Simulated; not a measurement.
## Ligand exchange: MgHF + GaH2(SH) → MgH(SH) + GaH2F

Species: MgHF `[F][MgH]`, singlet; GaH2(SH), singlet; MgH(SH), singlet; GaH2F `[F][GaH2]`, singlet. The partners trade F for SH: Mg–F and Ga–SH bonds give way to Mg–SH and Ga–F.

Shapes, held fixed at every level: PBE0-D4/def2-TZVP. Programs: an electronic-structure code. The zero-point and thermal change to 298 K, harmonic and unscaled (PBE0-D4/def2-TZVP), is -2.5 kJ/mol.

| level | kind | ΔH(298 K) (kJ/mol) | less CCSD(T)/def2-TZVPP | core time (sum over the molecules) |
| --- | --- | --- | --- | --- |
| HF/def2-TZVPP | Hartree–Fock | +36.6 | -11.2 | – |
| PBE-D4/def2-TZVPP | GGA | +52.3 | +4.5 | 7.6 s |
| B3LYP-D4/def2-TZVPP | global hybrid | +51.7 | +3.9 | 12 s |
| PBE0-D4/def2-TZVPP | global hybrid | +50.6 | +2.8 | 10 s |
| wB97X-V/def2-TZVPP | range-separated hybrid | +47.0 | -0.8 | 22 s |
| CCSD(T)/def2-SVP | coupled cluster or CI | +52.7 | +4.9 | 7.7 s |
| CCSD(T)/def2-TZVPP | coupled cluster or CI | +47.8 | 0.0 | 40 s |

The highest level, CCSD(T)/def2-TZVPP, gives ΔH(298 K) = +47.8 kJ/mol; the levels span +36.6 to +52.7. The column of differences is taken from that level and isn't an error. No measured value is set beside it here. Relativity is left out for Ga. Outer-core shells of Ga, Mg are correlated in most correlated rows, in sets that cover them unevenly. Core time is wall time times threads, on shared x86 and Arm servers, and rough.

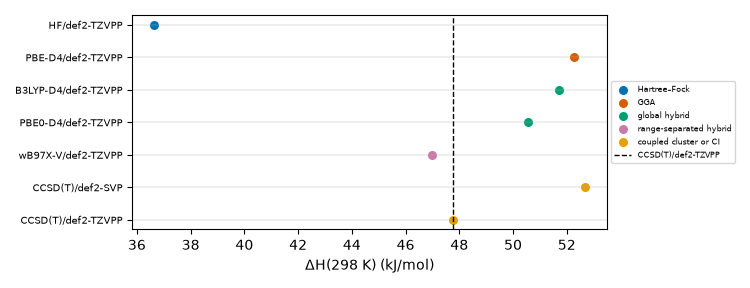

The values of the table, level by level.

Cost: 28 timed runs behind this (inputs of 3 to 5 atoms) needed 0.3 to 30 s of wall time each (median 1.7 s), on 2 threads (processor not recorded). Of these: CCSD(T)/def2-SVP single point (4 runs), 0.3 to 2.3 s each; PBE0-D4/def2-TZVPP single point (4 runs), 0.35 to 2.5 s each; wB97X-V/def2-TZVPP single point (4 runs), 1.3 to 4.5 s each; PBE0-D4/def2-TZVP vibrational analysis (4 runs), 5.5 to 30 s each. This isn't a like-for-like benchmark. The program was a development build.
